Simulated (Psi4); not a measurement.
## Single-point calculation, with input and output: SnH₃OF

The run: single-point calculation of SnH₃OF, SMILES [OH][SnH2][F]. Method and program: CAM-B3LYP/def2-QZVPD, RKS, core potentials def2 (Psi4 1.11).

The geometry comes from this level: PBE0-D4/def2-TZVP.

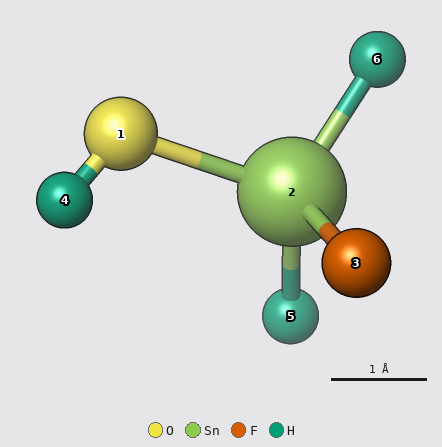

Figure 1. The structure (ball-and-stick view, seen at a tilt; atoms are numbered from 1 in the order of the input). Sticks mark near contacts. Bond lengths as drawn: F–Sn 1.92 Å, H–O 0.96 Å, H–Sn 1.69 to 1.70 Å and O–Sn 1.95 Å.

## Input (input.inp)
```
memory 1.6 GB

molecule {
  0 1
  O     -1.414400    -0.333000    -0.425000
  Sn     0.302300     0.255900     0.283700
  F      1.409100    -1.315100     0.302100
  H     -1.368600    -0.685700    -1.316700
  H      1.096100     1.317100    -0.782100
  H      0.017500     0.696700     1.891900
  symmetry c1
}

set basis def2-QZVPD
set reference rks
set puream true
set scf_type df
set dft_radial_points 99
set dft_spherical_points 590

energy_value, wavefunction = energy("cam-b3lyp", return_wfn=True)
```

Command:
```bash
psi4 input.inp input.out -n 1
```

## Log
```
Psi4 1.11 release

   => Loading Basis Set <=

    Name: DEF2-QZVPD
    Role: ORBITAL
    Keyword: BASIS

    !!!  WARNING: ECP capability is in beta. Please check occupations closely.  !!!

         ---------------------------------------------------------
                                   SCF
                              RKS Reference
                        1 Threads,   1525 MiB Core
         ---------------------------------------------------------

  ==> Geometry <==

    Molecular point group: c1
    Full point group: C1

    Geometry (in Angstrom), charge = 0, multiplicity = 1:

       Center              X                  Y                   Z               Mass
    ------------   -----------------  -----------------  -----------------  -----------------
         O           -1.668561210645    -0.343830611353    -0.632380464821    15.994914619570
         SN           0.048138789355     0.245069388647     0.076319535179   119.902201630000
         F            1.154938789355    -1.325930611353     0.094719535179    18.998403162730
         H           -1.622761210645    -0.696530611353    -1.524080464821     1.007825032230
         H            0.841938789355     1.306269388647    -0.989480464821     1.007825032230
         H           -0.236661210645     0.685869388647     1.684519535179     1.007825032230

  Running in c1 symmetry.

  Rotational constants: A =      0.35940  B =      0.18687  C =      0.13243 [cm^-1]
  Rotational constants: A =  10774.39361  B =   5602.13538  C =   3970.25676 [MHz]
  Nuclear repulsion =  145.590402924990826

  Charge       = 0
  Multiplicity = 1
  Electrons    = 42
  Nalpha       = 21
  Nbeta        = 21

  ==> Algorithm <==

  SCF Algorithm Type is DF.
  DIIS enabled.
  MOM disabled.
  Fractional occupation disabled.
  Guess Type is SAD.
  Energy threshold   = 1.00e-06
  Density threshold  = 1.00e-06
  Integral threshold = 1.00e-12

  ==> Primary Basis <==

  Basis Set: DEF2-QZVPD
    Blend: DEF2-QZVPD
    Number of shells: 97
    Number of basis functions: 319
    Number of Cartesian functions: 389
    Spherical Harmonics?: true
    Max angular momentum: 4

  Core potential: DEF2-QZVPD
    Number of shells: 4
    Number of ECP primitives: 18
    Number of ECP core electrons: 28
    Max angular momentum: 3

  ==> DFT Potential <==

   => LibXC <=

    Version 7.1.2

   => Composite Functional: CAM-B3LYP <=

    CAM-B3LYP Hyb-GGA Exchange-Correlation Functional

    Deriv               =              1
    GGA                 =           TRUE
    Meta                =          FALSE

    Exchange Hybrid     =           TRUE
    MP2 Hybrid          =          FALSE

   => Exchange Functionals <=

    0.3500         Becke 88 [omega = 0.3300]
    0.4600   Short-range recipe for B88 functional - erf [omega = 0.3300]

   => Exact (HF) Exchange <=

    0.4600            HF,LR [omega = 0.3300]
    0.1900               HF

   => Correlation Functionals <=

    0.1900   Vosko, Wilk & Nusair (VWN5)
    0.8100   Lee, Yang & Parr

   => LibXC Density Thresholds  <==

    XC_HYB_GGA_XC_CAM_B3LYP:  1.00E-14

   => Molecular Quadrature <=

    Radial Scheme          =       TREUTLER
    Pruning Scheme         =           NONE
    Nuclear Scheme         =       TREUTLER

    Blocking Scheme        =         OCTREE
    BS radius alpha        =              1
    Pruning alpha          =              1
    Radial Points          =             99
    Spherical Points       =            590
    Total Points           =         338666
    Total Blocks           =           2508
    Max Points             =            256
    Max Functions          =            306
    Weights Tolerance      =       1.00E-15

   => Loading Basis Set <=

    Name: (DEF2-QZVPD AUX)
    Role: JKFIT
    Keyword: DF_BASIS_SCF

  ==> Integral Setup <==

  DFHelper Memory: AOs need 0.948 GiB; user supplied 0.948 GiB.
  SCF_SUBTYPE=INCORE selected. In-core MEM_DF algorithm will be used.
  Using in-core AOs.

  ==> MemDFJK: Density-Fitted J/K Matrices <==

    J tasked:                   Yes
    K tasked:                   Yes
    wK tasked:                  Yes
    Omega:                3.300E-01
    Memory [MiB]:               970
    Algorithm:                 Core
    Schwarz Cutoff:           1E-12
    Mask sparsity (%):       4.9980
    Fitting Condition:        1E-10

   => Auxiliary Basis Set <=

  Basis Set: (DEF2-QZVPD AUX)
    Blend: DEF2-UNIVERSAL-JKFIT
    Number of shells: 114
    Number of basis functions: 426
    Number of Cartesian functions: 555
    Spherical Harmonics?: true
    Max angular momentum: 5

  Cached 7.7% of DFT collocation blocks in 0.164 [GiB].

  Minimum eigenvalue in the overlap matrix is 5.5006433108E-05.
  Reciprocal condition number of the overlap matrix is 5.6480240134E-06.
    Using symmetric orthogonalization.

  ==> Pre-Iterations <==

  SCF Guess: Superposition of Atomic Densities via on-the-fly atomic UHF (no occupation information).

   -------------------------
    Irrep   Nso     Nmo
   -------------------------
     A        319     319
   -------------------------
    Total     319     319
   -------------------------

  ==> Iterations <==

                           Total Energy        Delta E     RMS |[F,P]|

   @DF-RKS iter SAD:  -389.33015485739867   -3.89330e+02   0.00000e+00
   @DF-RKS iter   1:  -390.88078027008402   -1.55063e+00   3.20483e-03 ADIIS/DIIS
   @DF-RKS iter   2:  -390.54720434496761    3.33576e-01   4.45650e-03 ADIIS/DIIS
   @DF-RKS iter   3:  -391.23020527769938   -6.83001e-01   6.19674e-04 ADIIS/DIIS
   @DF-RKS iter   4:  -391.24209931071908   -1.18940e-02   1.32182e-04 ADIIS/DIIS
   @DF-RKS iter   5:  -391.24245491995646   -3.55609e-04   6.22673e-05 DIIS
   @DF-RKS iter   6:  -391.24255721342701   -1.02293e-04   1.80222e-05 DIIS
   @DF-RKS iter   7:  -391.24256907103052   -1.18576e-05   2.54113e-06 DIIS
   @DF-RKS iter   8:  -391.24256939692606   -3.25896e-07   7.62099e-07 DIIS
  Energy and wave function converged.

  ==> Post-Iterations <==

   Electrons on quadrature grid:
      Ntotal   =   41.9999993590 ; deviation = -6.410e-07

    Orbital Energies [Eh]
    ---------------------

    Doubly Occupied:

       1A    -24.704991     2A    -19.203077     3A     -5.207890
       4A     -3.552125     5A     -3.550460     6A     -3.549099
       7A     -1.225198     8A     -1.150481     9A     -1.132197
      10A     -1.129271    11A     -1.128260    12A     -1.113795
      13A     -1.043248    14A     -0.625741    15A     -0.537214
      16A     -0.475954    17A     -0.473213    18A     -0.458338
      19A     -0.420598    20A     -0.406635    21A     -0.386742

    Virtual:

      22A     -0.001766    23A      0.004903    24A      0.010947
      25A      0.031358    26A      0.056006    27A      0.064466
      28A      0.071637    29A      0.075910    30A      0.085165
      31A      0.092479    32A      0.100950    33A      0.115826
      34A      0.120220    35A      0.136984    36A      0.141401
      37A      0.151567    38A      0.153629    39A      0.162345
      40A      0.167336    41A      0.176755    42A      0.194930
      43A      0.207346    44A      0.225578    45A      0.240524
      46A      0.247526    47A      0.254252    48A      0.273665
      49A      0.279572    50A      0.286356    51A      0.290078
      52A      0.303428    53A      0.312483    54A      0.325894
      55A      0.330449    56A      0.335618    57A      0.365173
      58A      0.375106    59A      0.389310    60A      0.410721
      61A      0.430455    62A      0.467944    63A      0.468105
      64A      0.486469    65A      0.505781    66A      0.531457
      67A      0.538909    68A      0.543695    69A      0.560053
      70A      0.580028    71A      0.599219    72A      0.619443
      73A      0.632200    74A      0.641438    75A      0.645106
      76A      0.652446    77A      0.671941    78A      0.682185
      79A      0.692949    80A      0.697564    81A      0.712518
      82A      0.719954    83A      0.725837    84A      0.749474
      85A      0.778225    86A      0.793812    87A      0.802815
      88A      0.848183    89A      0.852155    90A      0.861246
      91A      0.889752    92A      0.897112    93A      0.918353
      94A      0.945677    95A      0.960932    96A      0.988579
      97A      1.011667    98A      1.065744    99A      1.112457
     100A      1.140906   101A      1.175162   102A      1.201802
     103A      1.222124   104A      1.258610   105A      1.284868
     106A      1.297286   107A      1.310419   108A      1.333092
     109A      1.340406   110A      1.360778   111A      1.372113
     112A      1.381944   113A      1.419945   114A      1.430403
     115A      1.471653   116A      1.520477   117A      1.549387
     118A      1.604847   119A      1.632900   120A      1.635094
     121A      1.651621   122A      1.675753   123A      1.691979
     124A      1.721625   125A      1.751971   126A      1.764555
     127A      1.812915   128A      1.832294   129A      1.858254
     130A      1.882404   131A      1.907865   132A      1.911923
     133A      1.927379   134A      1.957504   135A      1.987809
     136A      1.992801   137A      2.021220   138A      2.023944
     139A      2.070131   140A      2.125242   141A      2.128347
     142A      2.145246   143A      2.166260   144A      2.196690
     145A      2.231898   146A      2.271046   147A      2.311697
     148A      2.340526   149A      2.381930   150A      2.420267
     151A      2.428130   152A      2.456557   153A      2.515925
     154A      2.543663   155A      2.583367   156A      2.634760
     157A      2.655864   158A      2.671951   159A      2.712574
     160A      2.742206   161A      2.756760   162A      2.761665
     163A      2.773023   164A      2.807436   165A      2.826644
     166A      2.850116   167A      2.880310   168A      2.940992
     169A      3.012568   170A      3.166234   171A      3.183604
     172A      3.249971   173A      3.315479   174A      3.355203
     175A      3.408432   176A      3.431140   177A      3.484735
     178A      3.503384   179A      3.604630   180A      3.638343
     181A      3.744866   182A      3.801950   183A      3.856208
     184A      4.006821   185A      4.064847   186A      4.192329
     187A      4.265461   188A      4.281601   189A      4.328391
     190A      4.384016   191A      4.398100   192A      4.437478
     193A      4.500860   194A      4.503443   195A      4.521586
     196A      4.670186   197A      4.673025   198A      4.706594
     199A      4.785192   200A      4.968321   201A      5.334979
     202A      5.343446   203A      5.357294   204A      5.531925
     205A      5.557776   206A      5.598628   207A      5.706103
     208A      5.782035   209A      5.822075   210A      5.840313
     211A      5.847297   212A      5.864352   213A      5.884048
     214A      5.906274   215A      5.933828   216A      5.964954
     217A      5.980821   218A      6.012568   219A      6.081070
     220A      6.122345   221A      6.237393   222A      6.261284
     223A      6.286373   224A      6.292717   225A      6.401098
     226A      6.428162   227A      6.553935   228A      6.568939
     229A      6.632555   230A      6.682308   231A      7.261379
     232A      7.375231   233A      7.400852   234A      7.500420
     235A      7.615300   236A      7.774207   237A      7.790513
     238A      7.806571   239A      7.809924   240A      7.834628
     241A      7.929297   242A      7.986374   243A      8.031880
     244A      8.047641   245A      8.067432   246A      8.084745
     247A      8.090540   248A      8.198147   249A      8.388898
     250A      8.481382   251A      8.501581   252A      8.510373
     253A      8.574142   254A      8.644396   255A      8.732214
     256A      8.805354   257A      8.921368   258A      8.951997
     259A      8.958777   260A      9.011146   261A      9.107152
     262A      9.160004   263A      9.337630   264A      9.414544
     265A      9.449924   266A      9.470906   267A      9.495954
     268A      9.580348   269A     10.014440   270A     10.242358
     271A     10.257636   272A     10.526111   273A     10.914115
     274A     10.997689   275A     11.203789   276A     11.250449
     277A     11.349565   278A     11.385346   279A     11.503536
     280A     11.504660   281A     11.509694   282A     11.510471
     283A     11.515671   284A     11.515953   285A     11.524423
     286A     11.546170   287A     11.557625   288A     11.667690
     289A     11.824865   290A     11.989572   291A     12.308944
     292A     12.380835   293A     12.592123   294A     12.906481
     295A     13.917672   296A     13.977797   297A     13.999711
     298A     14.670164   299A     14.683362   300A     14.732192
     301A     14.738635   302A     14.903091   303A     14.910105
     304A     15.030816   305A     15.414850   306A     16.041561
     307A     16.047915   308A     16.211195   309A     16.214858
     310A     16.595173   311A     16.798905   312A     34.754910
     313A     34.790291   314A     34.823288   315A     48.091375
     316A     54.307367   317A     72.855612   318A    253.071029
     319A    285.194233

    Final Occupation by Irrep:
              A
    DOCC [    21 ]
    NA   [    21 ]
    NB   [    21 ]

  @DF-RKS Final Energy:  -391.24256939692606

   => Energetics <=

    Nuclear Repulsion Energy =            145.5904029249908262
    One-Electron Energy =                -911.8474587418111241
    Two-Electron Energy =                 402.9603933196061689
    DFT Exchange-Correlation Energy =     -27.9459068997119360
    Empirical Dispersion Energy =           0.0000000000000000
    VV10 Nonlocal Energy =                  0.0000000000000000
    Total Energy =                       -391.2425693969260578

Computation Completed

Properties will be evaluated at   0.000000,   0.000000,   0.000000 [a0]

Properties computed using the SCF density matrix

 Multipole Moments:

 ------------------------------------------------------------------------------------
     Multipole            Electronic (a.u.)      Nuclear  (a.u.)        Total (a.u.)
 ------------------------------------------------------------------------------------

 L = 1.  Multiply by 2.5417464519 to convert [e a0] to [Debye]
 Dipole X            :          5.5110350           -5.5037722            0.0072627
 Dipole Y            :         16.0569420          -15.1119238            0.9450182
 Dipole Z            :          6.1088106           -6.3430160           -0.2342054
 Magnitude           :                                                    0.9736346

 ------------------------------------------------------------------------------------

	total time  =         63 seconds =       1.05 minutes

    Psi4 run time: 0:01:02.82
```

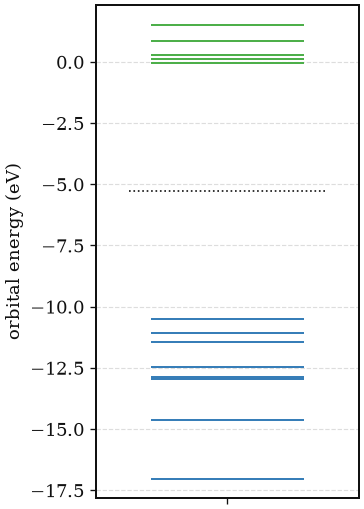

Figure 2. Orbital energies near the frontier; the dotted line parts filled from empty levels, and levels within 0.02 eV of each other stand side by side. Highest filled −10.52 eV, lowest empty −0.05 eV, 10.47 eV apart.

## Results in brief

```tsv
quantity	value
outcome	converged
total energy	−391.242569 hartree
basis functions	319
HOMO	−10.52 eV
LUMO	−0.05 eV
dipole moment	2.47 D
hardware	1 thread of Intel Xeon @ 2.50GHz (Skylake/Cascade Lake), 16 GiB of memory available, shared host
wall time	64 s
peak memory	1.4 GiB
```
